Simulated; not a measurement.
## Geometry relaxation, with input and output: CH₈ClNSi (part 4 of 4)

CH₈ClNSi; RKS PBE0-D4/def2-TZVP. The geometry is a transition state displaced along its imaginary mode. The reaction was set up to form Si1–N7 and C2–H6 and to break Si1–C2 and H6–N7 (atoms counted from 1 in the order of the input); sticks are drawn by distance alone.

Geometry of the input (Å):
```
Si -0.8477  0.4071  -0.4029
C  0.5947  -1.1502  0.6409
H  -0.9410  0.2103  -1.8606
H  -1.6134  1.2128  0.5654
Cl -2.2763  -1.2617  -0.1096
H  0.7152  -0.2248  0.2928
N  0.6339  1.4133  -0.4085
H  -0.0637  -1.2674  1.5086
H  1.6354  -1.2041  0.9524
H  0.3835  -1.9290  -0.1008
H  1.0962  1.5878  -1.2803
H  0.6830  2.2059  0.2027
```

## Trajectory as extended XYZ, continued
```
12
Properties=species:S:1:pos:R:3:forces:R:3 step=53 energy=-23051.28917 accepted=F
Si   -1.5082    1.3462   -0.9877   -0.0744   0.1391  -0.1512
C     1.2891   -1.8216    1.0912   -0.0139   0.0094   0.0018
H    -1.6463    1.3107   -2.4590    0.0350  -0.0613  -0.0086
H    -2.2801    2.4537   -0.3938   -0.0160   0.0367   0.0846
Cl   -2.3871   -0.3898   -0.2899    0.0208  -0.0633   0.0338
H     0.5595   -1.0704    0.7885    0.0140  -0.0063   0.0074
N     0.1323    1.5672   -0.6036   -0.0050  -0.0350   0.0361
H     0.9941   -2.2406    2.0533    0.0075  -0.0047  -0.0175
H     2.2777   -1.3700    1.1820   -0.0178  -0.0005  -0.0089
H     1.3178   -2.6145    0.3436    0.0074   0.0022   0.0162
H     0.8439    1.0197   -1.0589    0.0297  -0.0248  -0.0225
H     0.4072    1.8094    0.3343    0.0126   0.0086   0.0289
12
Properties=species:S:1:pos:R:3:forces:R:3 step=54 energy=-23051.29206
Si   -1.5123    1.3572   -0.9943    0.0032   0.0015  -0.0019
C     1.2867   -1.8211    1.0910    0.0022   0.0001   0.0008
H    -1.6408    1.3006   -2.4656    0.0004  -0.0010   0.0000
H    -2.2829    2.4590   -0.3806   -0.0006   0.0003   0.0007
Cl   -2.3677   -0.3928   -0.2874   -0.0018   0.0010   0.0011
H     0.5588   -1.0687    0.7891   -0.0018  -0.0067   0.0013
N     0.1296    1.5674   -0.6038    0.0025  -0.0037  -0.0009
H     0.9920   -2.2418    2.0521    0.0033   0.0016  -0.0017
H     2.2755   -1.3704    1.1814   -0.0060   0.0021  -0.0008
H     1.3163   -2.6144    0.3445    0.0003   0.0029  -0.0005
H     0.8390    1.0174   -1.0612   -0.0017   0.0015   0.0016
H     0.4056    1.8076    0.3349   -0.0001   0.0004   0.0004
12
Properties=species:S:1:pos:R:3:forces:R:3 step=55 energy=-23051.29296
Si   -1.5078    1.3606   -0.9948    0.0050   0.0057  -0.0185
C     1.2842   -1.8158    1.0854   -0.0015   0.0218   0.0022
H    -1.6276    1.2948   -2.4666    0.0015  -0.0032   0.0026
H    -2.2678    2.4777   -0.3964   -0.0018   0.0045   0.0066
Cl   -2.3930   -0.3713   -0.2805   -0.0010  -0.0034   0.0044
H     0.5066   -1.1068    0.7987    0.0246  -0.0291   0.0093
N     0.1343    1.5519   -0.5954    0.0089  -0.0138  -0.0013
H     1.0327   -2.2555    2.0507    0.0093   0.0104  -0.0117
H     2.2468   -1.3068    1.1590   -0.0345  -0.0124  -0.0008
H     1.3476   -2.6052    0.3365   -0.0001   0.0092   0.0002
H     0.8382    0.9850   -1.0416   -0.0117   0.0082   0.0050
H     0.4058    1.7914    0.3448    0.0012   0.0022   0.0020
12
Properties=species:S:1:pos:R:3:forces:R:3 step=57 energy=-23051.29221 accepted=F
Si   -1.5034    1.3658   -1.0049    0.0019  -0.0176   0.1867
C     1.2795   -1.8127    1.0818    0.0123  -0.0607   0.0015
H    -1.6159    1.2889   -2.4754   -0.0068   0.0124  -0.0127
H    -2.2582    2.4847   -0.3947    0.0276  -0.0189  -0.0745
Cl   -2.4002   -0.3555   -0.2703   -0.0032   0.0120  -0.0423
H     0.4699   -1.1402    0.8068   -0.0493   0.0334  -0.0085
N     0.1369    1.5382   -0.5881   -0.0738   0.0752   0.0047
H     1.0645   -2.2596    2.0524   -0.0012  -0.0064  -0.0153
H     2.2178   -1.2626    1.1404    0.0329   0.0211  -0.0053
H     1.3652   -2.5988    0.3309    0.0034   0.0127   0.0268
H     0.8384    0.9706   -1.0315    0.0727  -0.0525  -0.0344
H     0.4053    1.7813    0.3526   -0.0165  -0.0107  -0.0266
12
Properties=species:S:1:pos:R:3:forces:R:3 step=58 energy=-23051.29339
Si   -1.5059    1.3625   -0.9956    0.0049  -0.0044   0.0037
C     1.2820   -1.8148    1.0838   -0.0011  -0.0021   0.0000
H    -1.6233    1.2904   -2.4670    0.0010   0.0038  -0.0020
H    -2.2624    2.4841   -0.3999    0.0019  -0.0044  -0.0027
Cl   -2.3977   -0.3656   -0.2779   -0.0015   0.0049   0.0023
H     0.4872   -1.1242    0.8039   -0.0024  -0.0038   0.0012
N     0.1361    1.5472   -0.5926   -0.0097   0.0066   0.0059
H     1.0486   -2.2603    2.0506    0.0039   0.0003  -0.0027
H     2.2322   -1.2843    1.1508   -0.0040   0.0027  -0.0013
H     1.3576   -2.6015    0.3333    0.0016   0.0030   0.0018
H     0.8385    0.9777   -1.0367    0.0059  -0.0065  -0.0037
H     0.4070    1.7890    0.3473   -0.0005  -0.0001  -0.0026
12
Properties=species:S:1:pos:R:3:forces:R:3 step=59 energy=-23051.29407
Si   -1.5013    1.3635   -0.9968   -0.0023   0.0009   0.0223
C     1.2779   -1.8123    1.0802   -0.0027   0.0188   0.0027
H    -1.6137    1.2847   -2.4681    0.0006  -0.0013  -0.0026
H    -2.2520    2.4939   -0.4096    0.0057  -0.0049  -0.0082
Cl   -2.4109   -0.3518   -0.2693    0.0035   0.0069  -0.0060
H     0.4483   -1.1566    0.8141    0.0245  -0.0243   0.0101
N     0.1402    1.5378   -0.5875   -0.0165   0.0124   0.0046
H     1.0794   -2.2712    2.0491    0.0076   0.0103  -0.0183
H     2.2051   -1.2393    1.1352   -0.0317  -0.0140  -0.0014
H     1.3781   -2.5929    0.3258    0.0006   0.0096   0.0059
H     0.8402    0.9609   -1.0252    0.0117  -0.0121  -0.0057
H     0.4086    1.7833    0.3521   -0.0009  -0.0024  -0.0034
12
Properties=species:S:1:pos:R:3:forces:R:3 step=60 energy=-23051.29431
Si   -1.4951    1.3662   -0.9963    0.0013  -0.0041   0.0110
C     1.2715   -1.8087    1.0755   -0.0125   0.0826   0.0114
H    -1.6012    1.2752   -2.4676    0.0002   0.0008  -0.0010
H    -2.2362    2.5104   -0.4236    0.0070  -0.0088  -0.0054
Cl   -2.4272   -0.3338   -0.2606    0.0027   0.0103  -0.0027
H     0.3910   -1.2069    0.8316    0.1231  -0.0892   0.0317
N     0.1463    1.5250   -0.5809   -0.0105   0.0107  -0.0011
H     1.1262   -2.2873    2.0463    0.0197   0.0515  -0.0640
H     2.1617   -1.1727    1.1127   -0.1230  -0.0816   0.0051
H     1.4083   -2.5786    0.3147   -0.0087   0.0379   0.0146
H     0.8418    0.9356   -1.0097   -0.0004  -0.0060   0.0019
H     0.4127    1.7758    0.3579    0.0011  -0.0041  -0.0013
12
Properties=species:S:1:pos:R:3:forces:R:3 step=61 energy=-23051.29526
Si   -1.4931    1.3664   -0.9970    0.0036   0.0024   0.0169
C     1.2689   -1.8088    1.0760   -0.0078   0.0200   0.0033
H    -1.6001    1.2771   -2.4683   -0.0003  -0.0027  -0.0006
H    -2.2334    2.5101   -0.4227    0.0052  -0.0029  -0.0064
Cl   -2.4260   -0.3320   -0.2596    0.0006   0.0029  -0.0048
H     0.3798   -1.2229    0.8391    0.0372  -0.0273   0.0080
N     0.1484    1.5246   -0.5820   -0.0090   0.0095  -0.0038
H     1.1381   -2.2890    2.0462    0.0108   0.0187  -0.0196
H     2.1463   -1.1599    1.1088   -0.0389  -0.0242   0.0040
H     1.4129   -2.5744    0.3133   -0.0023   0.0146   0.0027
H     0.8431    0.9341   -1.0106    0.0017  -0.0068   0.0007
H     0.4152    1.7747    0.3569   -0.0006  -0.0040  -0.0004
12
Properties=species:S:1:pos:R:3:forces:R:3 step=62 energy=-23051.29585
Si   -1.4885    1.3675   -0.9959    0.0083  -0.0099   0.0093
C     1.2635   -1.8037    1.0727   -0.0066   0.0101   0.0032
H    -1.5935    1.2704   -2.4668    0.0004   0.0053  -0.0013
H    -2.2211    2.5193   -0.4282    0.0033  -0.0048  -0.0054
Cl   -2.4340   -0.3229   -0.2558   -0.0034   0.0051   0.0015
H     0.3483   -1.2536    0.8513    0.0305  -0.0209   0.0056
N     0.1534    1.5144   -0.5784   -0.0091   0.0144  -0.0020
H     1.1658   -2.2954    2.0410    0.0087   0.0174  -0.0199
H     2.1132   -1.1191    1.0993   -0.0298  -0.0200   0.0043
H     1.4297   -2.5573    0.3025   -0.0034   0.0152   0.0053
H     0.8432    0.9146   -1.0018    0.0026  -0.0086  -0.0006
H     0.4199    1.7657    0.3602   -0.0014  -0.0034   0.0000
12
Properties=species:S:1:pos:R:3:forces:R:3 step=64 energy=-23051.29068 accepted=F
Si   -1.4800    1.3520   -0.9888   -0.1615   0.1846  -0.1626
C     1.2620   -1.8011    1.0702    0.0088   0.0252   0.0049
H    -1.5948    1.2864   -2.4610    0.0266  -0.1003  -0.0059
H    -2.2130    2.5101   -0.4460   -0.0336   0.0443   0.0932
Cl   -2.4464   -0.3208   -0.2466    0.0403  -0.0448   0.0096
H     0.3429   -1.2576    0.8511    0.0091  -0.0136   0.0121
N     0.1597    1.5249   -0.5836    0.1623  -0.1734   0.0152
H     1.1720   -2.2928    2.0389   -0.0071  -0.0042  -0.0234
H     2.1054   -1.1095    1.0986   -0.0145  -0.0081  -0.0099
H     1.4326   -2.5500    0.2966    0.0025   0.0026   0.0152
H     0.8423    0.9018   -0.9921   -0.0447   0.0689   0.0298
H     0.4173    1.7566    0.3627    0.0119   0.0190   0.0218
12
Properties=species:S:1:pos:R:3:forces:R:3 step=65 energy=-23051.29606
Si   -1.4871    1.3671   -0.9956   -0.0034  -0.0007  -0.0057
C     1.2627   -1.8024    1.0718   -0.0005  -0.0032  -0.0009
H    -1.5920    1.2697   -2.4666    0.0012   0.0007  -0.0006
H    -2.2182    2.5206   -0.4308   -0.0006   0.0021   0.0005
Cl   -2.4365   -0.3199   -0.2538   -0.0029  -0.0017   0.0038
H     0.3437   -1.2594    0.8537   -0.0035  -0.0011   0.0000
N     0.1547    1.5136   -0.5785    0.0096  -0.0017  -0.0002
H     1.1715   -2.2963    2.0388    0.0026   0.0001  -0.0009
H     2.1059   -1.1116    1.0990   -0.0001   0.0037   0.0007
H     1.4331   -2.5519    0.2991    0.0006   0.0025  -0.0006
H     0.8422    0.9082   -0.9985   -0.0025  -0.0005   0.0017
H     0.4199    1.7623    0.3612   -0.0004  -0.0003   0.0020
12
Properties=species:S:1:pos:R:3:forces:R:3 step=66 energy=-23051.29674
Si   -1.4793    1.3657   -0.9943   -0.0062  -0.0041  -0.0082
C     1.2553   -1.7885    1.0641    0.0003   0.0198  -0.0009
H    -1.5791    1.2554   -2.4649    0.0002   0.0002   0.0017
H    -2.1945    2.5366   -0.4448    0.0001  -0.0002   0.0008
Cl   -2.4583   -0.2995   -0.2404   -0.0011   0.0041   0.0021
H     0.3000   -1.2973    0.8728    0.0478  -0.0333   0.0046
N     0.1629    1.4901   -0.5711    0.0262  -0.0177  -0.0059
H     1.2107   -2.3104    2.0209    0.0075   0.0240  -0.0310
H     2.0555   -1.0458    1.0951   -0.0412  -0.0375   0.0076
H     1.4613   -2.5089    0.2712   -0.0149   0.0277   0.0189
H     0.8396    0.8626   -0.9776   -0.0173   0.0151   0.0084
H     0.4258    1.7400    0.3691   -0.0016   0.0019   0.0018
12
Properties=species:S:1:pos:R:3:forces:R:3 step=67 energy=-23051.29700
Si   -1.4743    1.3648   -0.9949   -0.0061  -0.0012   0.0029
C     1.2510   -1.7810    1.0602   -0.0041   0.0321   0.0042
H    -1.5711    1.2454   -2.4650   -0.0008  -0.0032   0.0040
H    -2.1799    2.5464   -0.4554    0.0028  -0.0013  -0.0027
Cl   -2.4721   -0.2844   -0.2293    0.0031   0.0072  -0.0041
H     0.2734   -1.3252    0.8891    0.0774  -0.0445   0.0041
N     0.1681    1.4765   -0.5676    0.0271  -0.0262  -0.0100
H     1.2387   -2.3233    2.0071    0.0095   0.0378  -0.0459
H     2.0207   -1.0058    1.0972   -0.0599  -0.0608   0.0117
H     1.4782   -2.4771    0.2511   -0.0229   0.0355   0.0256
H     0.8380    0.8357   -0.9651   -0.0228   0.0223   0.0107
H     0.4292    1.7281    0.3727   -0.0033   0.0023  -0.0006
12
Properties=species:S:1:pos:R:3:forces:R:3 step=68 energy=-23051.29744
Si   -1.4732    1.3649   -0.9950   -0.0048   0.0009  -0.0064
C     1.2499   -1.7802    1.0605    0.0001   0.0132   0.0007
H    -1.5706    1.2403   -2.4645    0.0006  -0.0027   0.0023
H    -2.1754    2.5508   -0.4610    0.0010  -0.0010   0.0015
Cl   -2.4758   -0.2791   -0.2250    0.0029   0.0057   0.0005
H     0.2666   -1.3370    0.8990    0.0356  -0.0210  -0.0003
N     0.1697    1.4743   -0.5686    0.0213  -0.0244  -0.0049
H     1.2495   -2.3340    1.9999    0.0061   0.0177  -0.0230
H     2.0078   -0.9957    1.1054   -0.0283  -0.0289   0.0077
H     1.4830   -2.4618    0.2415   -0.0137   0.0196   0.0145
H     0.8373    0.8296   -0.9633   -0.0181   0.0183   0.0084
H     0.4312    1.7279    0.3711   -0.0026   0.0027  -0.0009
12
Properties=species:S:1:pos:R:3:forces:R:3 step=70 energy=-23051.29013 accepted=F
Si   -1.4616    1.3564   -0.9973   -0.0008  -0.0153  -0.0230
C     1.2388   -1.7575    1.0550    0.1414  -0.2076  -0.0446
H    -1.5572    1.1560   -2.4598   -0.0022   0.0122   0.0233
H    -2.1257    2.5936   -0.5289    0.0114  -0.0414  -0.0058
Cl   -2.5177   -0.2185   -0.1533    0.0123   0.0370  -0.0008
H     0.2081   -1.3979    0.9867    0.1259  -0.0864  -0.0397
N     0.1834    1.4334   -0.5698   -0.0032  -0.0032   0.0173
H     1.3220   -2.4671    1.8954    0.0097   0.3017  -0.3348
H     1.9080   -0.9030    1.2232   -0.1181  -0.2444  -0.0031
H     1.5246   -2.2689    0.1176   -0.1597   0.2370   0.4213
H     0.8297    0.7461   -0.9269   -0.0204   0.0235   0.0216
H     0.4475    1.7274    0.3581    0.0036  -0.0132  -0.0317
12
Properties=species:S:1:pos:R:3:forces:R:3 step=71 energy=-23051.29733 accepted=F
Si   -1.4733    1.3651   -0.9909    0.0188  -0.0455  -0.1287
C     1.2511   -1.7772    1.0606    0.0062  -0.0139  -0.0069
H    -1.5613    1.2240   -2.4609   -0.0112  -0.0089   0.0201
H    -2.1698    2.5643   -0.4861    0.0001   0.0298   0.0438
Cl   -2.4994   -0.2580   -0.2091    0.0097   0.0073   0.0146
H     0.2565   -1.3548    0.9207    0.0041  -0.0028   0.0005
N     0.1710    1.4607   -0.5676   -0.0505   0.0469   0.0560
H     1.2712   -2.3667    1.9774    0.0018   0.0079  -0.0179
H     1.9873   -0.9757    1.1337   -0.0067  -0.0065   0.0030
H     1.4965   -2.4191    0.2136   -0.0069   0.0164   0.0204
H     0.8354    0.8139   -0.9602    0.0149  -0.0291  -0.0152
H     0.4346    1.7234    0.3687    0.0198  -0.0015   0.0103
12
Properties=species:S:1:pos:R:3:forces:R:3 step=72 energy=-23051.29802
Si   -1.4705    1.3635   -0.9964    0.0062  -0.0064  -0.0022
C     1.2474   -1.7751    1.0592   -0.0008   0.0008  -0.0003
H    -1.5668    1.2190   -2.4641    0.0000   0.0029   0.0011
H    -2.1632    2.5617   -0.4778   -0.0004  -0.0004  -0.0016
Cl   -2.4863   -0.2626   -0.2067   -0.0032   0.0014   0.0034
H     0.2521   -1.3544    0.9210   -0.0022  -0.0004  -0.0010
N     0.1727    1.4638   -0.5684   -0.0012  -0.0004   0.0006
H     1.2691   -2.3664    1.9742    0.0021  -0.0022   0.0001
H     1.9819   -0.9726    1.1338    0.0012   0.0011   0.0033
H     1.4934   -2.4145    0.2115   -0.0007   0.0014  -0.0027
H     0.8356    0.8101   -0.9546   -0.0012   0.0011   0.0012
H     0.4344    1.7274    0.3684    0.0001   0.0009  -0.0020
12
Properties=species:S:1:pos:R:3:forces:R:3 step=73 energy=-23051.29836
Si   -1.4681    1.3605   -0.9961    0.0033  -0.0043  -0.0094
C     1.2455   -1.7711    1.0569    0.0009  -0.0021   0.0000
H    -1.5630    1.2014   -2.4626    0.0000   0.0004   0.0031
H    -2.1552    2.5684   -0.4925    0.0008  -0.0014   0.0009
Cl   -2.4950   -0.2509   -0.1906    0.0005   0.0035   0.0029
H     0.2430   -1.3629    0.9332   -0.0020  -0.0021  -0.0016
N     0.1751    1.4568   -0.5674   -0.0105   0.0065   0.0055
H     1.2791   -2.3892    1.9538    0.0029   0.0023  -0.0056
H     1.9662   -0.9584    1.1544    0.0002  -0.0044   0.0036
H     1.5003   -2.3809    0.1899   -0.0024   0.0067   0.0033
H     0.8354    0.7962   -0.9458    0.0035  -0.0041   0.0004
H     0.4366    1.7300    0.3668    0.0027  -0.0011  -0.0031
12
Properties=species:S:1:pos:R:3:forces:R:3 step=74 energy=-23051.29535 accepted=F
Si   -1.4597    1.3504   -0.9971   -0.0256  -0.0037  -0.0138
C     1.2381   -1.7572    1.0501    0.1009  -0.1235  -0.0164
H    -1.5524    1.1356   -2.4579   -0.0011   0.0014   0.0280
H    -2.1270    2.5913   -0.5440    0.0145  -0.0335  -0.0078
Cl   -2.5200   -0.2110   -0.1326    0.0211   0.0328  -0.0125
H     0.2116   -1.3902    0.9811    0.0806  -0.0610  -0.0260
N     0.1833    1.4347   -0.5658   -0.0006   0.0092   0.0248
H     1.3131   -2.4769    1.8770    0.0092   0.2124  -0.2256
H     1.9129   -0.9132    1.2352   -0.0899  -0.1853  -0.0098
H     1.5212   -2.2551    0.1109   -0.1016   0.1574   0.2773
H     0.8342    0.7483   -0.9150   -0.0117   0.0135   0.0197
H     0.4448    1.7432    0.3581    0.0042  -0.0196  -0.0378
12
Properties=species:S:1:pos:R:3:forces:R:3 step=75 energy=-23051.29876
Si   -1.4651    1.3565   -0.9965   -0.0038  -0.0004  -0.0046
C     1.2429   -1.7667    1.0538    0.0046  -0.0062   0.0011
H    -1.5591    1.1779   -2.4609    0.0007  -0.0005   0.0050
H    -2.1467    2.5749   -0.5102    0.0029  -0.0059  -0.0020
Cl   -2.5019   -0.2382   -0.1700    0.0035   0.0061   0.0001
H     0.2339   -1.3694    0.9467    0.0040  -0.0079  -0.0033
N     0.1777    1.4509   -0.5662   -0.0076   0.0055   0.0052
H     1.2877   -2.4167    1.9281    0.0043   0.0149  -0.0190
H     1.9508   -0.9462    1.1796   -0.0052  -0.0177   0.0040
H     1.5057   -2.3414    0.1648   -0.0082   0.0172   0.0172
H     0.8355    0.7814   -0.9334    0.0016  -0.0011   0.0040
H     0.4386    1.7372    0.3643    0.0031  -0.0040  -0.0077
12
Properties=species:S:1:pos:R:3:forces:R:3 step=77 energy=-23051.29950
Si   -1.4611    1.3507   -0.9979   -0.0081  -0.0026  -0.0114
C     1.2386   -1.7608    1.0520    0.0108  -0.0074   0.0040
H    -1.5552    1.1388   -2.4583    0.0005   0.0031   0.0123
H    -2.1349    2.5846   -0.5394    0.0060  -0.0109  -0.0052
Cl   -2.5093   -0.2181   -0.1368    0.0013   0.0053   0.0012
H     0.2203   -1.3795    0.9774    0.0124  -0.0126  -0.0046
N     0.1816    1.4430   -0.5680   -0.0065   0.0149   0.0097
H     1.3029   -2.4705    1.8780    0.0037   0.0306  -0.0333
H     1.9285   -0.9346    1.2331   -0.0145  -0.0337   0.0007
H     1.5096   -2.2654    0.1231   -0.0131   0.0237   0.0323
H     0.8358    0.7614   -0.9189    0.0024  -0.0034   0.0055
H     0.4432    1.7505    0.3556    0.0052  -0.0072  -0.0113
12
Properties=species:S:1:pos:R:3:forces:R:3 step=78 energy=-23051.29396 accepted=F
Si   -1.4600    1.3413   -1.0054    0.0093   0.1417   0.2689
C     1.2385   -1.7603    1.0507    0.0037  -0.0014  -0.0060
H    -1.5591    1.1353   -2.4563    0.0363  -0.0847  -0.1587
H    -2.1247    2.5786   -0.5650   -0.0967   0.0891   0.0344
Cl   -2.5103   -0.2120   -0.1239   -0.0008  -0.0300  -0.0187
H     0.2181   -1.3842    0.9853   -0.0002   0.0041   0.0082
N     0.1777    1.4534   -0.5602    0.1258  -0.1925  -0.1619
H     1.3092   -2.4868    1.8598   -0.0033  -0.0031  -0.0059
H     1.9254   -0.9371    1.2493   -0.0053   0.0030   0.0001
H     1.5091   -2.2416    0.1107    0.0037  -0.0008   0.0022
H     0.8156    0.7490   -0.9000    0.0324   0.0400   0.0092
H     0.4604    1.7645    0.3550   -0.1049   0.0346   0.0283
12
Properties=species:S:1:pos:R:3:forces:R:3 step=79 energy=-23051.29975
Si   -1.4605    1.3492   -0.9976   -0.0023  -0.0009  -0.0040
C     1.2376   -1.7597    1.0514    0.0004   0.0010   0.0005
H    -1.5538    1.1319   -2.4564    0.0000  -0.0012  -0.0018
H    -2.1343    2.5847   -0.5456    0.0009  -0.0002   0.0008
Cl   -2.5097   -0.2155   -0.1310    0.0003   0.0014   0.0039
H     0.2187   -1.3805    0.9808    0.0008  -0.0013   0.0008
N     0.1822    1.4435   -0.5681    0.0020  -0.0004  -0.0022
H     1.3041   -2.4781    1.8681    0.0002   0.0003  -0.0047
H     1.9262   -0.9359    1.2426   -0.0016  -0.0028   0.0013
H     1.5088   -2.2520    0.1173   -0.0006   0.0037   0.0012
H     0.8345    0.7577   -0.9149    0.0011  -0.0001   0.0024
H     0.4462    1.7545    0.3533   -0.0012   0.0004   0.0019
```

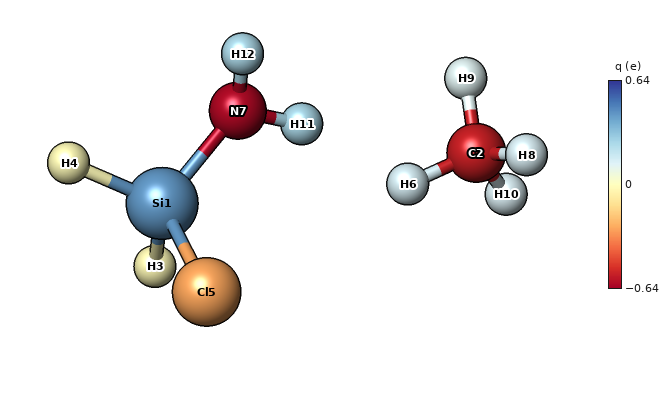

**Figure 1.** Mulliken charges, as the colour of each atom (ball-and-stick view, seen at a tilt; atoms are numbered from 1 in the order of the input). By element: Si +0.43, C −0.55, H −0.02 to +0.25, Cl −0.27 and N −0.61 e.

## Summary

- outcome: converged
- total energy: −23051.2998 eV
- mean-field energy: −23051.1320 eV
- dispersion energy: −0.1678 eV
- SCF solution under orbital rotations: stable
- largest force (length of the vector) at the end: 0.005 eV/Å
- dipole moment: 1.87 D
- hardware: 4 threads of Arm Neoverse V2, 23 GiB of memory available, shared host
- wall time: 2.8 min (CPU time 11 min)
- peak memory: 0.47 GiB
